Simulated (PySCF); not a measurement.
# C3H11NSi2: runs on many settings, part 2 of 2

PySCF 2.14.0. Atoms count from 0. The steps go on from the part before.

## Step 5: NMR shieldings: PBE0/def2-SVPD

What the job is given:

```
{"job": {"kind": "nmr", "xc": "PBE0", "basis": "def2-SVPD", "pop": true, "scf": {"aux": "def2-universal-jkfit"}}, "charge": 0, "multiplicity": 1}
C      2.680658    -0.262139    -0.232915
N      1.475652     0.522022    -0.347820
Si     0.118713     0.255441     0.674972
C     -1.351064     1.330485     0.097850
Si    -2.368231    -0.219320    -0.372321
C     -0.875263    -1.297874     0.157843
H      3.224473    -0.259614    -1.179450
H      2.406034    -1.285949     0.008905
H      3.351220     0.105110     0.552643
H      1.674690     1.472249    -0.622261
H      0.398639     0.318308     2.121402
H     -1.792232     1.936675     0.882823
H     -1.138290     1.998670    -0.731389
H     -3.558878    -0.414028     0.459858
H     -2.733861    -0.317725    -1.787186
H     -1.088171    -1.999894     0.959243
H     -0.431088    -1.870386    -0.652108
```

With the program's defaults for keys left out, this is: GIAO PBE0/def2-SVPD NMR shielding, non-relativistic, gas phase.

What it wrote:

```text
final grid: 127560 points
cycle   1  E = -753.8650379046  dE =  4.077e-01  |g| = 5.557e-01  |ddm| = 5.169e+00
cycle   2  E = -753.8079319869  dE =  5.711e-02  |g| = 7.154e-01  |ddm| = 1.775e+00
cycle   3  E = -753.9439266766  dE = -1.360e-01  |g| = 5.216e-02  |ddm| = 1.014e+00
cycle   4  E = -753.9445179602  dE = -5.913e-04  |g| = 2.571e-02  |ddm| = 1.251e-01
cycle   5  E = -753.9446678796  dE = -1.499e-04  |g| = 6.400e-03  |ddm| = 3.714e-02
cycle   6  E = -753.9446774723  dE = -9.593e-06  |g| = 1.924e-03  |ddm| = 1.191e-02
cycle   7  E = -753.9446784416  dE = -9.693e-07  |g| = 2.671e-04  |ddm| = 2.868e-03
cycle   8  E = -753.9446784584  dE = -1.684e-08  |g| = 8.831e-05  |ddm| = 6.449e-04
cycle   9  E = -753.9446784606  dE = -2.224e-09  |g| = 1.241e-05  |ddm| = 1.693e-04
cycle  10  E = -753.9446784607  dE = -4.252e-11  |g| = 3.689e-06  |ddm| = 3.755e-05
converged SCF energy = -753.9446784607

GIAO shielding tensors (ppm)
atom      isotropic    diamagn.    paramagn.     s11        s22        s33       span
  0 C      166.126     245.140     -79.014    143.879    159.092    195.407     51.528
  1 N      249.079     300.162     -51.083    220.783    253.763    272.691     51.908
  2 Si     420.939     886.060    -465.121    391.267    426.258    445.291     54.024
  3 C      197.005     247.970     -50.965    181.125    198.993    210.896     29.771
  4 Si     444.424     880.281    -435.858    421.432    429.217    482.622     61.191
  5 C      194.442     248.926     -54.483    183.589    188.884    210.854     27.265
  6 H       28.978      26.302       2.676     23.892     26.962     36.079     12.187
  7 H       29.315      32.306      -2.991     24.859     28.660     34.427      9.568
  8 H       28.994      25.331       3.663     23.723     26.857     36.401     12.678
  9 H       31.731      38.451      -6.720     22.750     31.295     41.147     18.397
 10 H       25.862      30.459      -4.597     22.401     24.358     30.827      8.427
 11 H       31.382      31.543      -0.161     27.352     28.418     38.375     11.023
 12 H       31.575      31.744      -0.169     27.739     29.188     37.798     10.060
 13 H       26.870      29.191      -2.321     24.081     24.765     31.762      7.681
 14 H       26.878      29.541      -2.663     23.969     24.566     32.101      8.132
 15 H       31.414      32.384      -0.969     27.257     28.743     38.243     10.986
 16 H       31.355      32.361      -1.007     27.615     29.159     37.291      9.676
```

Wall time 38 s (1 thread of Intel Xeon Platinum 8488C, shared host); peak memory 0.91 GiB.

Shifts follow as δ = σ(reference) − σ, with reference shieldings (ppm) from runs at the same level and on the same kind of geometry: 1H TMS 31.88, 13C TMS 194.1, 29Si TMS 384.7, 15N NH3 269.2. The references are single molecules in the gas phase, so shifts against H2O, NH3, PH3, H3PO4 or CFCl3 are not on the usual liquid scales and can be off by tens of ppm. Atoms listed in one row are averaged.

| atoms | environment | σ (ppm) | δ (ppm) |
| --- | --- | --- | --- |
| C0 | methyl carbon bonded to N | 166.1 | 28.0 |
| C3, C5 | sp3 CH2 bonded to 2 Si | 195.7 | -1.6 |
| H10 | hydrogen on a silicon bonded to 2 C, N, in a 4-membered ring | 25.86 | 6.01 |
| H13 | hydrogen on a silicon bonded to 2 C, in a 4-membered ring | 26.87 | 5.01 |
| H14 | hydrogen on a silicon bonded to 2 C, in a 4-membered ring | 26.88 | 5.00 |
| H6, H7, H8 | hydrogen on a methyl carbon bonded to N | 29.10 | 2.78 |
| H11, H15 | hydrogen on an sp3 CH2 bonded to 2 Si | 31.40 | 0.48 |
| H12, H16 | hydrogen on an sp3 CH2 bonded to 2 Si | 31.46 | 0.41 |
| H9 | hydrogen on a nitrogen bonded to C, Si | 31.73 | 0.15 |
| N1 | nitrogen bonded to C, Si, H | 249.1 | 20.1 |
| Si2 | silicon bonded to 2 C, N, H, in a 4-membered ring | 420.9 | -36.3 |
| Si4 | silicon bonded to 2 C, 2 H, in a 4-membered ring | 444.4 | -59.7 |

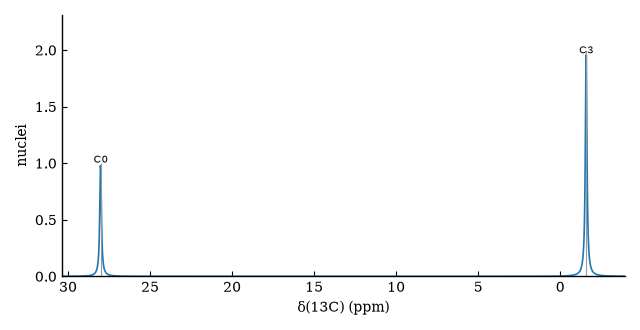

13C lines at the computed shifts, without couplings. Lines are broadened to a width of 0.12 ppm (Lorentzian).

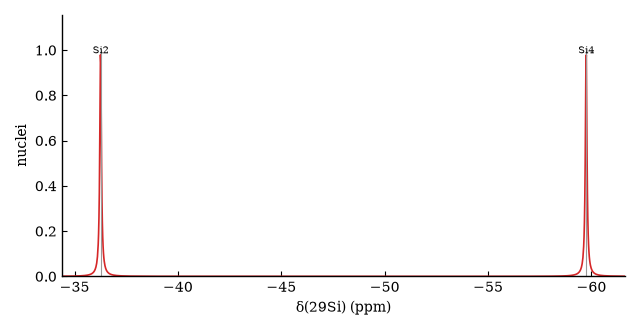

29Si lines at the computed shifts, without couplings. Lines are broadened to a width of 0.09 ppm (Lorentzian).

Charges from the same density, by scheme (e):

| atoms | IAO | Hirshfeld | ESP fit |
| --- | --- | --- | --- |
| C0 | -0.30 | -0.07 | -0.12 |
| N1 | -0.68 | -0.23 | -0.58 |
| Si2 | 1.02 | 0.38 | 0.62 |
| C3, C5 | -0.85 | -0.26 | -0.54 |
| Si4 | 0.76 | 0.34 | 0.46 |

Hirshfeld charges:

C0 -0.07; N1 -0.23; Si2 0.38; C3 -0.26; Si4 0.34; C5 -0.26; H6 0.04; H7 0.04; H8 0.03; H9 0.11; H10 -0.09; H11 0.03; H12 0.03; H13 -0.08; H14 -0.08; H15 0.03; H16 0.03

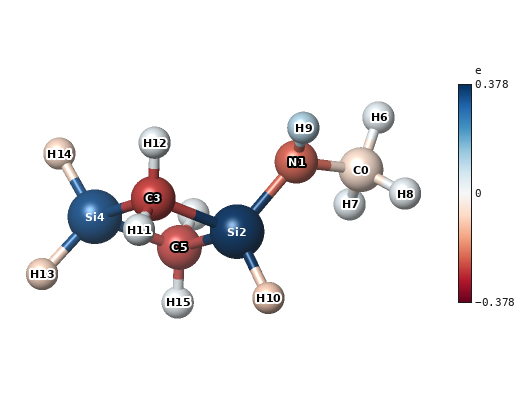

Hirshfeld charges, as colours on the atoms.

Mulliken charges and Mayer bond orders break down with diffuse functions, so they are left out here.

With diffuse functions Mulliken charges and Mayer bond orders lose their meaning; the other schemes are steadier.

Ring of atoms Si2, C3, Si4, C5: NICS(0) 2.5, NICS(1) -0.3, NICS(1)zz 5.9 ppm (means of both faces).

## Step 6: J couplings: B97-2/Sadlej pVTZ

Same as in step 5 but for these lines:

```diff
@@ -1,2 +1,2 @@
-{"job": {"kind": "nmr", "xc": "PBE0", "basis": "def2-SVPD", "pop": true, "scf": {"aux": "def2-universal-jkfit"}}, "charge": 0, "multiplicity": 1}
+{"job": {"kind": "j", "xc": "B97-2", "basis": "Sadlej pVTZ", "scf": {"level_shift": 0.3}}, "charge": 0, "multiplicity": 1}
 C      2.680658    -0.262139    -0.232915
```

Method: B97-2/Sadlej pVTZ indirect spin-spin coupling, non-relativistic, gas phase.

What it wrote:

```text
final grid: 127560 points
cycle   1  E = -754.6293499742  dE =  4.153e-01  |g| = 4.845e-01  |ddm| = 2.214e+01
cycle   2  E = -754.6738726355  dE = -4.452e-02  |g| = 3.114e-01  |ddm| = 3.318e+00
cycle   3  E = -754.6943225962  dE = -2.045e-02  |g| = 5.454e-02  |ddm| = 2.168e+00
cycle   4  E = -754.6952544738  dE = -9.319e-04  |g| = 2.353e-02  |ddm| = 6.922e-01
cycle   5  E = -754.6954069052  dE = -1.524e-04  |g| = 4.741e-03  |ddm| = 1.534e-01
cycle   6  E = -754.6954201259  dE = -1.322e-05  |g| = 1.760e-03  |ddm| = 6.325e-02
cycle   7  E = -754.6954225989  dE = -2.473e-06  |g| = 7.304e-04  |ddm| = 2.594e-02
cycle   8  E = -754.6954231569  dE = -5.580e-07  |g| = 3.582e-04  |ddm| = 1.233e-02
cycle   9  E = -754.6954232988  dE = -1.420e-07  |g| = 1.744e-04  |ddm| = 6.880e-03
cycle  10  E = -754.6954233353  dE = -3.643e-08  |g| = 8.514e-05  |ddm| = 3.744e-03
cycle  11  E = -754.6954233449  dE = -9.616e-09  |g| = 4.380e-05  |ddm| = 2.110e-03
cycle  12  E = -754.6954233475  dE = -2.630e-09  |g| = 2.330e-05  |ddm| = 1.115e-03
cycle  13  E = -754.6954233482  dE = -7.351e-10  |g| = 1.223e-05  |ddm| = 5.880e-04
level shift removed, Fock matrix diagonalised once more
converged SCF energy = -754.6954233482

Indirect spin-spin couplings (Hz)
  i      j    bonds     total        FC       PSO       DSO        SD
  0 C    1 N    1     -6.750    -5.969    -0.154    -0.089    -0.538
  0 C    2 Si   2     -0.092    -0.287     0.133     0.017     0.045
  0 C    3 C    3      2.824     2.894    -0.001    -0.068         -
  0 C    4 Si   4      0.203     0.205    -0.054     0.039     0.012
  0 C    5 C    3     -0.088    -0.080    -0.002    -0.007         -
  0 C    6 H    1    124.021   122.860     0.442     0.720         -
  0 C    7 H    1    116.754   115.546     0.422     0.787         -
  0 C    8 H    1    119.342   118.151     0.453     0.739         -
  0 C    9 H    2     -2.033    -2.055     0.431    -0.409         -
  0 C   10 H    3      0.635     0.668     0.050    -0.083         -
  0 C   12 H    4     -0.251    -0.172     0.123    -0.202         -
  0 C   13 H    5     -0.169    -0.037     0.113    -0.245         -
  0 C   15 H    4     -0.175    -0.121     0.080    -0.134         -
  1 N    2 Si   1     13.043    15.289    -2.555     0.051     0.258
  1 N    3 C    2     -2.007    -2.059     0.059    -0.002    -0.005
  1 N    4 Si   3      1.026     1.046    -0.014    -0.011     0.005
  1 N    5 C    2     -3.474    -3.448     0.015     0.000    -0.042
  1 N    6 H    2     -0.367    -0.196    -0.233     0.062     0.001
  1 N    7 H    2     -0.839    -0.591    -0.263     0.030    -0.014
  1 N    8 H    2      0.965     1.097    -0.231     0.079     0.020
  1 N    9 H    1    -65.784   -62.297    -2.688    -0.454    -0.344
  1 N   10 H    2     -1.728    -1.838    -0.004     0.121    -0.008
  1 N   11 H    3     -1.487    -1.562    -0.054     0.116     0.014
  1 N   12 H    3     -1.588    -1.526    -0.012    -0.072     0.022
  1 N   13 H    4     -0.456    -0.549    -0.039     0.131     0.001
  1 N   14 H    4     -0.610    -0.635    -0.005     0.033    -0.003
  1 N   15 H    3     -1.547    -1.629    -0.047     0.123     0.005
  1 N   16 H    3     -1.291    -1.257     0.031    -0.064    -0.001
  2 Si   3 C    1    -43.921   -43.159     0.531    -0.120    -1.173
  2 Si   4 Si   2    -15.119   -15.298     0.002     0.015     0.162
  2 Si   5 C    1    -46.372   -45.780     0.572    -0.121    -1.044
  2 Si   6 H    3    -11.693   -11.675    -0.243     0.293    -0.068
  2 Si   7 H    3     -3.458    -3.594     0.204    -0.097     0.030
  2 Si   8 H    3     -0.246    -0.356     0.025     0.093    -0.007
  2 Si   9 H    2     -3.011    -3.845     0.600     0.251    -0.016
  2 Si  10 H    1   -196.238  -197.522     1.511    -0.407     0.179
  2 Si  11 H    2      5.051     5.289    -0.055     0.049    -0.232
  2 Si  12 H    2      5.759     6.112    -0.226     0.059    -0.186
  2 Si  13 H    3     -2.810    -3.061     0.024     0.191     0.037
  2 Si  14 H    3     -4.092    -4.359     0.004     0.221     0.042
  2 Si  15 H    2      4.798     4.968    -0.026     0.054    -0.200
  2 Si  16 H    2      6.416     6.803    -0.239     0.046    -0.194
  3 C    4 Si   1    -39.891   -38.876     0.307    -0.099    -1.223
  3 C    5 C    2     12.040    12.110    -0.097     0.027         -
  3 C    6 H    4      0.292     0.370     0.142    -0.220         -
  3 C    7 H    4     -0.196    -0.048     0.106    -0.254         -
  3 C    8 H    4     -0.280    -0.173     0.129    -0.237         -
  3 C    9 H    3      1.118     1.069    -0.051     0.100         -
  3 C   10 H    2      6.013     6.195     0.016    -0.198         -
  3 C   11 H    1    107.618   105.348     1.351     0.919         -
  3 C   12 H    1    110.554   108.315     1.298     0.941         -
  3 C   13 H    2      2.495     2.616     0.088    -0.209         -
  3 C   14 H    2      2.464     2.596     0.095    -0.226         -
  3 C   15 H    3      3.785     3.979     0.106    -0.300         -
  3 C   16 H    3      2.534     2.711     0.095    -0.272         -
  4 Si   5 C    1    -39.468   -38.524     0.373    -0.099    -1.218
  4 Si   9 H    4      0.186     0.124    -0.131     0.170     0.023
  4 Si  10 H    3     -2.504    -2.716    -0.047     0.216     0.042
  4 Si  11 H    2      5.419     5.709    -0.189     0.109    -0.210
  4 Si  12 H    2      6.136     6.463    -0.201     0.101    -0.228
  4 Si  13 H    1   -191.429  -192.496     1.139    -0.264     0.192
  4 Si  14 H    1   -196.335  -197.436     1.189    -0.263     0.174
  4 Si  15 H    2      5.245     5.520    -0.172     0.107    -0.210
  4 Si  16 H    2      6.240     6.553    -0.189     0.094    -0.218
  5 C    6 H    4      0.333     0.363     0.109    -0.139         -
  5 C    9 H    3      3.057     3.246     0.227    -0.416         -
  5 C   10 H    2     10.388    10.572    -0.007    -0.176         -
  5 C   11 H    3      3.367     3.565     0.099    -0.296         -
  5 C   12 H    3      2.531     2.713     0.098    -0.279         -
  5 C   13 H    2      2.641     2.769     0.079    -0.207         -
  5 C   14 H    2      2.343     2.478     0.089    -0.223         -
  5 C   15 H    1    108.065   105.827     1.323     0.916         -
  5 C   16 H    1    111.023   108.836     1.243     0.944         -
  6 H    7 H    2    -11.096   -10.638     2.005    -2.462         -
  6 H    8 H    2     -7.832    -7.360     2.061    -2.533         -
  6 H    9 H    3      3.221     3.182     0.671    -0.632         -
  6 H   10 H    4     -0.570    -0.058     0.956    -1.468         -
  6 H   11 H    5     -0.469    -0.090     0.714    -1.092         -
  6 H   12 H    5     -0.177    -0.065     0.374    -0.486         -
  6 H   13 H    6     -0.440    -0.003     0.472    -0.909         -
  6 H   15 H    5     -0.291    -0.029     0.648    -0.910         -
  7 H    8 H    2     -9.336    -8.955     1.966    -2.347         -
  7 H    9 H    3     12.347    13.192     2.744    -3.590         -
  7 H   10 H    4      0.291     0.339    -0.063     0.015         -
  7 H   11 H    5     -0.543    -0.019     0.628    -1.152         -
  7 H   12 H    5     -0.393    -0.029     0.580    -0.944         -
  7 H   13 H    6     -0.420     0.007     0.307    -0.734         -
  7 H   14 H    6     -0.222    -0.009     0.204    -0.417         -
  7 H   15 H    5      0.200     0.048    -0.250     0.402         -
  7 H   16 H    5      0.589     0.008    -1.051     1.632         -
  8 H    9 H    3      1.183     1.237     0.839    -0.892         -
  8 H   10 H    4      0.768     0.586    -0.173     0.355         -
  8 H   11 H    5     -0.164     0.166     0.487    -0.817         -
  8 H   12 H    5     -0.173     0.074     0.538    -0.784         -
  8 H   13 H    6     -0.423    -0.004     0.454    -0.874         -
  8 H   14 H    6     -0.331     0.000     0.505    -0.837         -
  8 H   16 H    5     -0.188    -0.007     0.564    -0.745         -
  9 H   10 H    3     -2.065    -1.251     0.778    -1.592         -
  9 H   11 H    4     -0.324    -0.138     0.362    -0.549         -
  9 H   12 H    4      0.512    -0.069    -0.880     1.461         -
  9 H   13 H    5     -0.733    -0.046     0.569    -1.256         -
  9 H   14 H    5     -0.259    -0.022     0.290    -0.526         -
  9 H   15 H    4     -0.605     0.184     1.142    -1.932         -
  9 H   16 H    4     -0.564    -0.155     0.896    -1.305         -
 10 H   11 H    3      2.196     2.101    -0.059     0.154         -
 10 H   12 H    3      0.127     1.093     0.838    -1.804         -
 10 H   13 H    4      1.053     1.415     0.227    -0.589         -
 10 H   14 H    4      0.656     1.755     0.611    -1.709         -
 10 H   15 H    3      1.440     1.321    -0.060     0.179         -
 10 H   16 H    3     -0.153     0.784     0.825    -1.762         -
 11 H   12 H    2    -13.518   -13.884     2.234    -1.868         -
 11 H   13 H    3      4.423     4.317     0.012     0.094         -
 11 H   14 H    3      1.467     2.427     0.838    -1.798         -
 11 H   15 H    4      1.602     2.053     0.641    -1.092         -
 11 H   16 H    4     -2.267    -1.446     1.100    -1.921         -
 12 H   13 H    3      1.784     2.754     0.847    -1.816         -
 12 H   14 H    3      4.275     4.208     0.004     0.064         -
 12 H   15 H    4     -2.266    -1.446     1.105    -1.925         -
 12 H   16 H    4      1.819     2.218     0.574    -0.973         -
 13 H   14 H    2      5.814     7.227     0.584    -1.997         -
 13 H   15 H    3      4.236     4.137     0.009     0.090         -
 13 H   16 H    3      1.913     2.890     0.839    -1.815         -
 14 H   15 H    3      1.345     2.290     0.822    -1.767         -
 14 H   16 H    3      4.327     4.250    -0.015     0.093         -
 15 H   16 H    2    -13.454   -13.811     2.200    -1.844         -
```

Wall time 1.7 min (1 thread of Intel Xeon Platinum 8488C, shared host); peak memory 1.1 GiB.

The basis is not made for couplings: without tight functions at the nuclei these values are rough.

In short: J(Si4,H14) -196.3 Hz, J(Si2,H10) -196.2 Hz, J(Si4,H13) -191.4 Hz (means over like pairs).

## Step 7: Side by side: spin-spin couplings

Couplings (Hz), each a mean over the pairs like the one named, with basis size and wall time:

| run | Si2–H10 | Si4–H14 | Si4–H13 | C0–H6 | C3–H12 | C3–H11 | N1–H9 | functions | time |
| --- | --- | --- | --- | --- | --- | --- | --- | --- | --- |
| PBE0/cc-pVDZ | -189.6 | -189.2 | -185.4 | 132.3 | 128.8 | 125.9 | -73.7 | 147 | 35 s |
| B97-2/Sadlej pVTZ | -196.2 | -196.3 | -191.4 | 120.0 | 110.8 | 107.8 | -65.8 | 259 | 1.7 min |

## Step 8: Results

This closing draws on all 2 parts.

| quantity | value |
| --- | --- |
| largest coupling of the table (PBE0/cc-pVDZ) | 1J(Si,H) Si2–H10, -189.6 Hz |
| 13C shifts against TMS (PBE0/def2-SVPD, means over atoms taken as alike) | 28.0, -1.6 ppm |
| 1H shifts against TMS (PBE0/def2-SVPD, means over atoms taken as alike) | 6.01, 5.01, 5.00, 2.78, 0.48, 0.41, 0.15 ppm |
| 15N shifts against NH3 (PBE0/def2-SVPD) | 20.1 ppm |
| 29Si shifts against TMS (PBE0/def2-SVPD) | -36.3, -59.7 ppm |
| range of J(Si2,H10), mean over like pairs | -196.2 to -189.6 Hz |
| property runs in this session | 5, of which 0 failed and 2 gave unsound results |

Single values in the summary come from the first run of each kind that ended normally (PBE0/cc-pVDZ; PBE0/def2-SVPD), which need not be the best level. In the run at PBE0/cc-pVDZ, the largest coupling of the table is Si2–H10, -189.6 Hz, of which the Fermi-contact term gives -189.9 Hz. Couplings across rotatable bonds belong to this one conformer; where others are populated, the observed values are averages. At PBE0/def2-SVPD: Shielding is most anisotropic at Si4 (span 61 ppm, paramagnetic term -436 ppm). The coupling Si2–H10, as a mean over pairs of its kind, runs from -196.2 Hz (B97-2/Sadlej pVTZ) to -189.6 Hz (PBE0/cc-pVDZ). Couplings from bases without tight functions are rough.
